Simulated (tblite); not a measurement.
Run report: C₈H₁₃P, geometry relaxation (part 1 of 4)

C₈H₁₃P, SMILES C#CCP(C)C1CCC1, computed with GFN2-xTB geometry optimisation, gas phase (tblite 0.8.0).

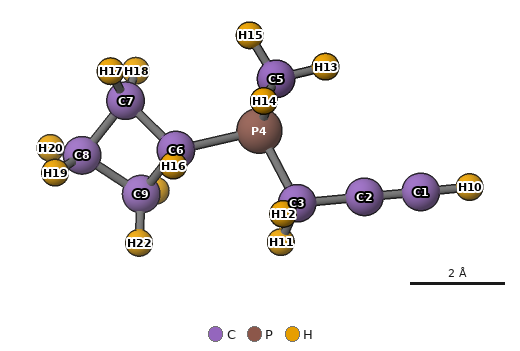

Fig. 1: The input geometry (ball-and-stick view, seen at an oblique angle; atoms are numbered from 1 in the order of the input). Bond lengths as drawn: C–C 1.21 to 1.55 Å, C–H 1.05 to 1.10 Å and C–P 1.85 to 1.87 Å.

Input file
```
{"job": {"kind": "relax", "xc": "GFN2-xTB", "basis": "xTB"}, "charge": 0, "multiplicity": 1}
C      4.377600     0.022100    -0.430600
C      3.201800    -0.250000    -0.559200
C      1.800300    -0.611000    -0.700900
P      0.759200     0.634400     0.185600
C      1.067400     0.117100     1.938100
C     -0.933200    -0.132300    -0.063900
C     -2.159600     0.587500     0.543800
C     -2.952200     0.094900    -0.672300
C     -1.612500     0.041900    -1.436700
H      5.393700     0.279300    -0.318700
H      1.518900    -0.600300    -1.767400
H      1.602700    -1.621900    -0.326100
H      2.084300     0.372200     2.242100
H      0.931000    -0.957700     2.067600
H      0.379800     0.650100     2.606600
H     -0.875700    -1.185400     0.252500
H     -2.500300     0.207200     1.517500
H     -2.083200     1.671200     0.603800
H     -3.420200    -0.890900    -0.529400
H     -3.701300     0.784800    -1.063100
H     -1.384600     0.987200    -1.954600
H     -1.504200    -0.785100    -2.135700
```

The first line tells a small driver script what to run in tblite; the rest is the geometry in Å.

Launched with:
```bash
OMP_NUM_THREADS=1 python <driver script> task.json out
```

The program's output
```
step      E/eV     max force
  0    -712.31155    1.612
  1    -712.31582    4.016
  2    -712.39198    0.568
  3    -712.41126    0.469
  4    -712.42569    0.235
  5    -712.43046    0.142
  6    -712.43351    0.122
  7    -712.43696    0.130
  8    -712.44112    0.182
  9    -712.44597    0.191
 10    -712.45021    0.162
 11    -712.45365    0.129
 12    -712.45684    0.138
 13    -712.45986    0.137
 14    -712.46220    0.103
 15    -712.46366    0.079
 16    -712.46468    0.069
 17    -712.46572    0.091
 18    -712.46690    0.087
 19    -712.46828    0.092
 20    -712.46992    0.092
 21    -712.47184    0.130
 22    -712.47389    0.167
 23    -712.47594    0.144
 24    -712.47798    0.118
 25    -712.47997    0.125
 26    -712.48181    0.104
 27    -712.48349    0.120
 28    -712.48509    0.092
 29    -712.48663    0.112
 30    -712.48795    0.073
 31    -712.48886    0.068
 32    -712.48947    0.047
 33    -712.49000    0.069
 34    -712.49062    0.058
 35    -712.49135    0.056
 36    -712.49217    0.058
 37    -712.49302    0.075
 38    -712.49374    0.068
 39    -712.49428    0.054
 40    -712.49470    0.040
 41    -712.49508    0.055
 42    -712.49544    0.060
 43    -712.49571    0.044
 44    -712.49585    0.034
 45    -712.49594    0.024
 46    -712.49602    0.022
 47    -712.49616    0.031
 48    -712.49623    0.032
 49    -712.49632    0.020
 50    -712.49639    0.022
 51    -712.49648    0.020
 52    -712.49661    0.036
 53    -712.49678    0.041
 54    -712.49694    0.026
 55    -712.49707    0.023
 56    -712.49719    0.028
 57    -712.49733    0.032
 58    -712.49749    0.030
 59    -712.49762    0.023
 60    -712.49768    0.016
 61    -712.49772    0.016
 62    -712.49776    0.018
 63    -712.49781    0.018
 64    -712.49789    0.022
 65    -712.49799    0.024
 66    -712.49809    0.024
 67    -712.49818    0.019
 68    -712.49824    0.016
 69    -712.49828    0.015
 70    -712.49832    0.012
 71    -712.49836    0.012
 72    -712.49838    0.012
 73    -712.49840    0.011
 74    -712.49842    0.011
 75    -712.49844    0.011
 76    -712.49846    0.009
```

Trajectory as extended XYZ (Å, eV, eV/Å), 37 of the 77 frames kept, from step=0 to step=76
```
22
Properties=species:S:1:pos:R:3:forces:R:3 step=0 energy=-712.31155
C     4.3776    0.0221   -0.4306   -1.5710  -0.3300  -0.1430
C     3.2018   -0.2500   -0.5592    1.3550   0.1250   0.1410
C     1.8003   -0.6110   -0.7009    0.2810  -0.2560  -0.3300
P     0.7592    0.6344    0.1856   -0.3590   0.8730   0.1860
C     1.0674    0.1171    1.9381   -0.1040  -0.1040   0.2210
C    -0.9332   -0.1323   -0.0639    0.5300   0.5570   0.0440
C    -2.1596    0.5875    0.5438   -0.1870  -0.9660   0.6540
C    -2.9522    0.0949   -0.6723   -0.0720   0.5700  -0.3390
C    -1.6125    0.0419   -1.4367   -0.3120  -0.5660  -0.0250
H     5.3937    0.2793   -0.3187   -0.2230  -0.0500  -0.0330
H     1.5189   -0.6003   -1.7674    0.0940   0.1220   0.1910
H     1.6027   -1.6219   -0.3261    0.1390  -0.0230   0.1090
H     2.0843    0.3722    2.2421   -0.0530   0.0400  -0.2010
H     0.9310   -0.9577    2.0676   -0.0520  -0.0150  -0.0060
H     0.3798    0.6501    2.6066    0.0970  -0.1050  -0.2520
H    -0.8757   -1.1854    0.2525   -0.2420   0.1570  -0.1450
H    -2.5003    0.2072    1.5175    0.1080   0.1410  -0.1570
H    -2.0832    1.6712    0.6038    0.1780  -0.1020  -0.1870
H    -3.4202   -0.8909   -0.5294    0.3300   0.3440  -0.0110
H    -3.7013    0.7848   -1.0631   -0.0290  -0.0550  -0.0170
H    -1.3846    0.9872   -1.9546    0.0090  -0.3520   0.4170
H    -1.5042   -0.7851   -2.1357    0.0840  -0.0070  -0.1170
22
Properties=species:S:1:pos:R:3:forces:R:3 step=2 energy=-712.39198
C     4.3680    0.0211   -0.4308   -0.3400  -0.0550  -0.0150
C     3.2059   -0.2550   -0.5591    0.1540  -0.1380  -0.0200
C     1.8103   -0.6162   -0.7085   -0.0770   0.1240   0.1640
P     0.7507    0.6586    0.1907    0.1500   0.3010   0.0670
C     1.0647    0.1142    1.9434    0.0190  -0.0220  -0.1340
C    -0.9198   -0.1181   -0.0627   -0.1390  -0.1000   0.0050
C    -2.1637    0.5638    0.5589    0.1720   0.3310  -0.4290
C    -2.9534    0.1090   -0.6803    0.1310  -0.1470   0.1890
C    -1.6206    0.0276   -1.4366    0.0540   0.0700   0.1570
H     5.3826    0.2767   -0.3201   -0.1370  -0.0250  -0.0150
H     1.5218   -0.5967   -1.7626    0.0590   0.0900  -0.0550
H     1.6070   -1.6223   -0.3229    0.1130   0.0470   0.0840
H     2.0827    0.3734    2.2362   -0.0330   0.0280  -0.1550
H     0.9293   -0.9584    2.0673   -0.0620  -0.0640  -0.0230
H     0.3821    0.6474    2.5999   -0.0750   0.0150  -0.0020
H    -0.8823   -1.1800    0.2480   -0.0500   0.2720  -0.1440
H    -2.4980    0.2100    1.5155   -0.1170  -0.2070   0.4400
H    -2.0781    1.6660    0.5986    0.0990  -0.5240  -0.0720
H    -3.4106   -0.8804   -0.5300    0.1930   0.2890  -0.0640
H    -3.7030    0.7843   -1.0640   -0.1710   0.2050  -0.1100
H    -1.3843    0.9765   -1.9424    0.0090  -0.3060   0.2800
H    -1.5018   -0.7862   -2.1395    0.0480  -0.1820  -0.1470
22
Properties=species:S:1:pos:R:3:forces:R:3 step=4 energy=-712.42569
C     4.3608    0.0209   -0.4303   -0.2150  -0.0370  -0.0040
C     3.2036   -0.2650   -0.5609    0.0880  -0.0650  -0.0010
C     1.8093   -0.6117   -0.7043   -0.1940   0.1100   0.0620
P     0.7539    0.6771    0.1944    0.0440  -0.0480  -0.0280
C     1.0638    0.1128    1.9397   -0.0480   0.0260  -0.0670
C    -0.9194   -0.1153   -0.0628    0.0040   0.0470  -0.0200
C    -2.1606    0.5630    0.5551   -0.0400  -0.1630   0.1640
C    -2.9510    0.1128   -0.6782   -0.0210   0.1220  -0.0360
C    -1.6203    0.0211   -1.4321    0.0600  -0.1290  -0.0070
H     5.3724    0.2745   -0.3213   -0.0010   0.0000  -0.0020
H     1.5256   -0.5914   -1.7624    0.0350   0.0710   0.0290
H     1.6132   -1.6198   -0.3179    0.0290   0.0990   0.0730
H     2.0812    0.3750    2.2274   -0.0010   0.0120  -0.1020
H     0.9261   -0.9610    2.0658   -0.0440   0.0070  -0.0670
H     0.3799    0.6467    2.5974   -0.0290  -0.0130  -0.0070
H    -0.8863   -1.1682    0.2411    0.0430   0.0110  -0.0160
H    -2.5000    0.2043    1.5275    0.0450  -0.0320  -0.0420
H    -2.0714    1.6464    0.5936    0.1130   0.0230  -0.0170
H    -3.4004   -0.8674   -0.5322   -0.0060  -0.0320   0.0040
H    -3.7083    0.7909   -1.0679    0.0490   0.0470  -0.0060
H    -1.3831    0.9621   -1.9273    0.0810  -0.0040   0.0630
H    -1.4992   -0.7926   -2.1452    0.0080  -0.0500   0.0280
22
Properties=species:S:1:pos:R:3:forces:R:3 step=6 energy=-712.43351
C     4.3537    0.0205   -0.4295    0.0460   0.0210   0.0210
C     3.2008   -0.2731   -0.5622   -0.1120  -0.0200   0.0070
C     1.8016   -0.6052   -0.7003   -0.0200   0.0200  -0.0040
P     0.7558    0.6828    0.1945   -0.0760  -0.0400  -0.0330
C     1.0611    0.1134    1.9355   -0.0270   0.0180  -0.0160
C    -0.9184   -0.1126   -0.0630    0.0190  -0.0450   0.0230
C    -2.1607    0.5565    0.5596    0.0170   0.0080   0.0020
C    -2.9506    0.1183   -0.6788    0.0110  -0.0410  -0.0050
C    -1.6181    0.0139   -1.4305    0.0040   0.0280  -0.0070
H     5.3669    0.2732   -0.3221   -0.0360  -0.0210  -0.0090
H     1.5284   -0.5856   -1.7607   -0.0210   0.0540   0.0240
H     1.6164   -1.6138   -0.3122   -0.0540   0.0740   0.0640
H     2.0802    0.3761    2.2187   -0.0170  -0.0020  -0.0730
H     0.9226   -0.9613    2.0615   -0.0320   0.0350  -0.0790
H     0.3778    0.6457    2.5957   -0.0110  -0.0110  -0.0110
H    -0.8853   -1.1636    0.2378    0.0900  -0.0760   0.0320
H    -2.4989    0.1999    1.5311    0.0280  -0.0500  -0.0200
H    -2.0632    1.6394    0.5912    0.0760   0.0480   0.0450
H    -3.3968   -0.8632   -0.5331   -0.0620  -0.0370  -0.0050
H    -3.7078    0.7962   -1.0697    0.0820   0.0410   0.0090
H    -1.3783    0.9560   -1.9185    0.0940   0.0380  -0.0250
H    -1.4977   -0.7981   -2.1460    0.0000  -0.0420   0.0600
22
Properties=species:S:1:pos:R:3:forces:R:3 step=8 energy=-712.44112
C     4.3450    0.0205   -0.4275    0.0520   0.0130   0.0150
C     3.1940   -0.2806   -0.5619   -0.0380   0.0950   0.0420
C     1.7913   -0.5970   -0.6963    0.1440  -0.0660  -0.0490
P     0.7512    0.6840    0.1915   -0.1260   0.1310   0.0120
C     1.0562    0.1159    1.9293   -0.0040   0.0080  -0.0040
C    -0.9170   -0.1155   -0.0616   -0.0030  -0.1080   0.0150
C    -2.1588    0.5521    0.5636    0.0720   0.0750  -0.1190
C    -2.9492    0.1196   -0.6793    0.0520  -0.0680   0.0350
C    -1.6145    0.0099   -1.4296   -0.0140   0.0680   0.0270
H     5.3598    0.2702   -0.3235   -0.0520  -0.0350  -0.0090
H     1.5286   -0.5754   -1.7575   -0.0820   0.0100  -0.0210
H     1.6139   -1.6016   -0.3007   -0.1310  -0.0180   0.0370
H     2.0778    0.3770    2.2039   -0.0200  -0.0040  -0.0320
H     0.9162   -0.9586    2.0500   -0.0210   0.0090  -0.0610
H     0.3745    0.6441    2.5936   -0.0010   0.0110  -0.0060
H    -0.8755   -1.1666    0.2379    0.0670  -0.0840   0.0400
H    -2.4952    0.1910    1.5325    0.0060  -0.0270   0.0050
H    -2.0484    1.6369    0.5936    0.0150  -0.0460   0.0750
H    -3.3996   -0.8629   -0.5346   -0.0410   0.0520  -0.0270
H    -3.6994    0.8051   -1.0705    0.0690   0.0140   0.0150
H    -1.3649    0.9539   -1.9130    0.0520  -0.0320  -0.0420
H    -1.4964   -0.8068   -2.1407    0.0020   0.0030   0.0520
22
Properties=species:S:1:pos:R:3:forces:R:3 step=11 energy=-712.45365
C     4.3325    0.0209   -0.4225    0.0040  -0.0090   0.0000
C     3.1817   -0.2793   -0.5555    0.0320   0.1140   0.0280
C     1.7833   -0.5876   -0.6938   -0.0640   0.0330   0.0140
P     0.7314    0.6986    0.1860    0.0560   0.0360  -0.0130
C     1.0459    0.1225    1.9165   -0.0060   0.0200  -0.0180
C    -0.9135   -0.1320   -0.0584    0.0340  -0.0120  -0.0060
C    -2.1487    0.5454    0.5646    0.0220  -0.0820   0.0390
C    -2.9416    0.1200   -0.6781    0.0280   0.0790  -0.0050
C    -1.6074    0.0056   -1.4258    0.0350  -0.0760   0.0190
H     5.3462    0.2619   -0.3263    0.0890   0.0050   0.0180
H     1.5182   -0.5581   -1.7542   -0.0630  -0.0770  -0.0100
H     1.5912   -1.5818   -0.2776   -0.1100  -0.0140  -0.0650
H     2.0719    0.3782    2.1748   -0.0030   0.0000   0.0370
H     0.9024   -0.9528    2.0215   -0.0040   0.0010  -0.0260
H     0.3688    0.6431    2.5903    0.0170   0.0290   0.0220
H    -0.8504   -1.1831    0.2434   -0.0170  -0.0090   0.0070
H    -2.4865    0.1746    1.5307   -0.0080   0.0230  -0.0040
H    -2.0210    1.6288    0.6076   -0.0320  -0.0860   0.0440
H    -3.4101   -0.8564   -0.5402    0.0170   0.1000  -0.0250
H    -3.6751    0.8214   -1.0694   -0.0050   0.0160   0.0020
H    -1.3355    0.9458   -1.9095   -0.0260  -0.1050  -0.0150
H    -1.4941   -0.8202   -2.1251    0.0030   0.0130  -0.0440
22
Properties=species:S:1:pos:R:3:forces:R:3 step=13 energy=-712.45986
C     4.3304    0.0210   -0.4199    0.0180  -0.0030  -0.0020
C     3.1763   -0.2680   -0.5499   -0.0340   0.0090  -0.0140
C     1.7781   -0.5821   -0.6928   -0.1020   0.0800   0.0220
P     0.7249    0.7105    0.1829    0.0740  -0.1130  -0.0250
C     1.0410    0.1271    1.9099    0.0070   0.0230   0.0090
C    -0.9087   -0.1417   -0.0570    0.0390   0.0470   0.0140
C    -2.1412    0.5370    0.5661   -0.0260  -0.0750   0.0950
C    -2.9350    0.1253   -0.6775   -0.0090   0.0550  -0.0360
C    -1.6021   -0.0013   -1.4222    0.0270  -0.0770  -0.0270
H     5.3462    0.2579   -0.3261    0.0540   0.0090   0.0230
H     1.5069   -0.5571   -1.7537   -0.0020  -0.0630   0.0380
H     1.5698   -1.5746   -0.2727   -0.0160   0.0710  -0.0870
H     2.0687    0.3786    2.1651    0.0040  -0.0020   0.0530
H     0.8957   -0.9499    2.0059   -0.0010   0.0400  -0.0140
H     0.3680    0.6453    2.5903    0.0250   0.0160   0.0100
H    -0.8399   -1.1923    0.2470   -0.0120   0.0230  -0.0060
H    -2.4834    0.1686    1.5302   -0.0220  -0.0320   0.0320
H    -2.0115    1.6172    0.6187    0.0010   0.0050   0.0230
H    -3.4139   -0.8441   -0.5452   -0.0090   0.0110  -0.0050
H    -3.6638    0.8304   -1.0685   -0.0040   0.0660  -0.0080
H    -1.3239    0.9327   -1.9101   -0.0040  -0.0320  -0.0240
H    -1.4928   -0.8253   -2.1214   -0.0070  -0.0580  -0.0720
22
Properties=species:S:1:pos:R:3:forces:R:3 step=15 energy=-712.46366
C     4.3290    0.0207   -0.4184    0.0020  -0.0030  -0.0050
C     3.1718   -0.2599   -0.5471   -0.0150  -0.0290  -0.0280
C     1.7706   -0.5743   -0.6911    0.0340   0.0200  -0.0220
P     0.7242    0.7140    0.1801   -0.0120  -0.0260   0.0130
C     1.0386    0.1313    1.9061    0.0290   0.0130   0.0280
C    -0.9042   -0.1462   -0.0553   -0.0210   0.0100   0.0040
C    -2.1372    0.5289    0.5706   -0.0270   0.0150   0.0140
C    -2.9307    0.1309   -0.6785   -0.0130  -0.0180  -0.0110
C    -1.5973   -0.0096   -1.4211   -0.0110  -0.0070  -0.0340
H     5.3479    0.2554   -0.3247   -0.0440  -0.0100   0.0150
H     1.4993   -0.5599   -1.7516    0.0140  -0.0120   0.0070
H     1.5550   -1.5659   -0.2743    0.0310   0.0450  -0.0420
H     2.0668    0.3788    2.1618    0.0190  -0.0010   0.0560
H     0.8911   -0.9457    1.9950    0.0000   0.0320   0.0100
H     0.3688    0.6479    2.5909    0.0160   0.0160  -0.0030
H    -0.8336   -1.1965    0.2488    0.0070   0.0170   0.0000
H    -2.4832    0.1618    1.5330   -0.0230  -0.0690   0.0310
H    -2.0051    1.6084    0.6275    0.0100   0.0260   0.0310
H    -3.4167   -0.8344   -0.5491   -0.0350  -0.0210  -0.0050
H    -3.6565    0.8408   -1.0685    0.0380   0.0640  -0.0010
H    -1.3165    0.9214   -1.9115    0.0190   0.0010  -0.0380
H    -1.4924   -0.8325   -2.1234   -0.0170  -0.0620  -0.0220
22
Properties=species:S:1:pos:R:3:forces:R:3 step=17 energy=-712.46572
C     4.3272    0.0200   -0.4181   -0.0190  -0.0060  -0.0060
C     3.1695   -0.2581   -0.5477    0.0280  -0.0140  -0.0240
C     1.7684   -0.5688   -0.6917    0.0490  -0.0230  -0.0350
P     0.7233    0.7140    0.1797   -0.0380   0.0790   0.0260
C     1.0394    0.1345    1.9059    0.0250   0.0070   0.0160
C    -0.9037   -0.1477   -0.0544   -0.0360  -0.0190  -0.0140
C    -2.1372    0.5255    0.5741   -0.0090   0.0230  -0.0410
C    -2.9296    0.1328   -0.6797   -0.0030  -0.0180   0.0130
C    -1.5955   -0.0145   -1.4228   -0.0260   0.0170   0.0010
H     5.3460    0.2536   -0.3229   -0.0350  -0.0100   0.0140
H     1.4966   -0.5617   -1.7505    0.0070   0.0280  -0.0510
H     1.5501   -1.5586   -0.2778    0.0330  -0.0290   0.0090
H     2.0674    0.3788    2.1641    0.0260   0.0030   0.0440
H     0.8888   -0.9416    1.9905    0.0030  -0.0020   0.0320
H     0.3702    0.6504    2.5910    0.0040   0.0250   0.0000
H    -0.8301   -1.1974    0.2497    0.0030  -0.0010   0.0060
H    -2.4846    0.1535    1.5360   -0.0060  -0.0440  -0.0260
H    -2.0012    1.6057    0.6342   -0.0130  -0.0190   0.0400
H    -3.4206   -0.8311   -0.5514   -0.0320   0.0150  -0.0160
H    -3.6499    0.8504   -1.0686    0.0520   0.0240   0.0050
H    -1.3113    0.9157   -1.9149    0.0100  -0.0270  -0.0310
H    -1.4934   -0.8403   -2.1255   -0.0210  -0.0090   0.0380
22
Properties=species:S:1:pos:R:3:forces:R:3 step=19 energy=-712.46828
C     4.3248    0.0190   -0.4181   -0.0150  -0.0030  -0.0020
C     3.1673   -0.2566   -0.5507    0.0210  -0.0060  -0.0260
C     1.7679   -0.5630   -0.6954   -0.0480  -0.0210  -0.0170
P     0.7195    0.7189    0.1805    0.0100   0.0450  -0.0050
C     1.0422    0.1395    1.9071    0.0000   0.0050  -0.0030
C    -0.9050   -0.1507   -0.0542    0.0140  -0.0040  -0.0080
C    -2.1383    0.5213    0.5767    0.0130  -0.0310  -0.0270
C    -2.9286    0.1348   -0.6809   -0.0010   0.0280   0.0050
C    -1.5951   -0.0203   -1.4251   -0.0100   0.0030   0.0390
H     5.3417    0.2504   -0.3190    0.0350   0.0040   0.0180
H     1.4936   -0.5620   -1.7531    0.0080   0.0630  -0.0670
H     1.5460   -1.5511   -0.2820    0.0350  -0.0620   0.0390
H     2.0703    0.3791    2.1712    0.0100   0.0060   0.0090
H     0.8860   -0.9358    1.9871    0.0110  -0.0130   0.0490
H     0.3726    0.6559    2.5913    0.0010   0.0230   0.0070
H    -0.8250   -1.1991    0.2517   -0.0070  -0.0090   0.0030
H    -2.4867    0.1393    1.5368    0.0110  -0.0050  -0.0850
H    -1.9974    1.6013    0.6466   -0.0400  -0.0520   0.0320
H    -3.4290   -0.8255   -0.5559   -0.0270   0.0530  -0.0250
H    -3.6367    0.8651   -1.0682    0.0180  -0.0080  -0.0040
H    -1.3037    0.9059   -1.9224   -0.0130  -0.0490  -0.0140
H    -1.4968   -0.8513   -2.1249   -0.0250   0.0310   0.0820
22
Properties=species:S:1:pos:R:3:forces:R:3 step=21 energy=-712.47184
C     4.3213    0.0176   -0.4180    0.0130   0.0050   0.0040
C     3.1643   -0.2550   -0.5574   -0.0250   0.0010  -0.0230
C     1.7641   -0.5562   -0.7023   -0.0750  -0.0070   0.0050
P     0.7150    0.7290    0.1813    0.0750  -0.0990  -0.0380
C     1.0464    0.1472    1.9089   -0.0270   0.0010  -0.0110
C    -0.9050   -0.1553   -0.0541    0.0700   0.0240   0.0220
C    -2.1384    0.5127    0.5785    0.0230  -0.0580   0.0250
C    -2.9270    0.1400   -0.6824    0.0000   0.0580  -0.0230
C    -1.5951   -0.0286   -1.4253    0.0300  -0.0130   0.0410
H     5.3379    0.2459   -0.3118    0.0520   0.0060   0.0130
H     1.4897   -0.5573   -1.7616    0.0080   0.0730  -0.0050
H     1.5426   -1.5446   -0.2855    0.0290  -0.0170   0.0150
H     2.0748    0.3801    2.1819   -0.0290   0.0100  -0.0480
H     0.8829   -0.9279    1.9862    0.0200   0.0100   0.0530
H     0.3765    0.6659    2.5922    0.0080   0.0100   0.0020
H    -0.8182   -1.2022    0.2547   -0.0010  -0.0050  -0.0060
H    -2.4893    0.1174    1.5317    0.0020  -0.0070  -0.0620
H    -1.9952    1.5902    0.6677   -0.0480  -0.0280   0.0090
H    -3.4435   -0.8124   -0.5648   -0.0310   0.0590  -0.0270
H    -3.6164    0.8867   -1.0681   -0.0430  -0.0020  -0.0250
H    -1.2938    0.8874   -1.9347   -0.0270  -0.0200   0.0020
H    -1.5038   -0.8655   -2.1177   -0.0220   0.0010   0.0740
```

The GFN2-xTB geometry optimisation behind this (22 atoms in its input) took 0.74 s (wall time) on one thread of Intel Xeon Platinum 8559C, with a peak memory of 0.18 GiB. The host was shared, so the time is rough.
